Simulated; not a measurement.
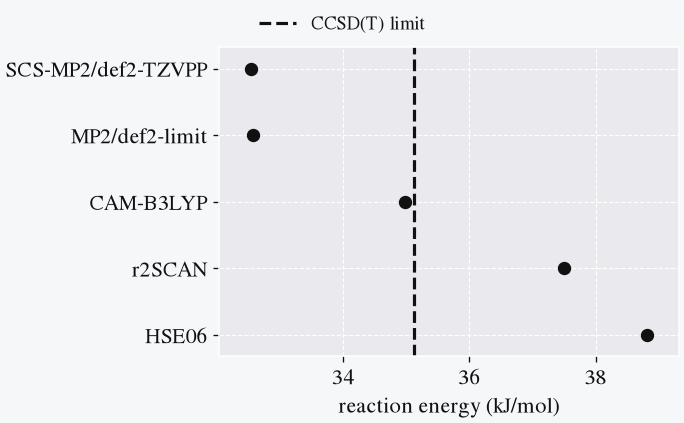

Electronic reaction energy of CH₅AlOSi ([SiH3][Al]1[CH2][O]1) + C₃H₁₀BN (CC(C)BN) → CH₅AlBNO (N[BH][Al]1[CH2][O]1) + C₃H₁₀Si (CC(C)[SiH3]) (SMILES in brackets) at several levels (functionals in def2-TZVPP unless a basis is named), isolated molecules at PBE0-D4 triple-zeta geometries, minima by their frequencies, no zero-point or thermal terms. The line is frozen-core CCSD(T) at the basis limit (MP2 extrapolated from triple and quadruple zeta, plus CCSD(T) less MP2 in a smaller set). The distance of SCS-MP2/def2-TZVPP to the limit includes basis error.

Question: What range do the values span, the line included?

Answer: From 32.5 kJ/mol (SCS-MP2/def2-TZVPP) to 38.8 kJ/mol (HSE06).

Question: Give the values.

Answer:
```
             level  kJ/mol  less CCSD(T) limit
SCS-MP2/def2-TZVPP    32.5                −2.6
    MP2/def2-limit    32.6                −2.6
         CAM-B3LYP    35.0                −0.1
            r2SCAN    37.5                 2.4
             HSE06    38.8                 3.7
     CCSD(T) limit    35.1                 0.0
```

Note: one conformer of each flexible molecule.
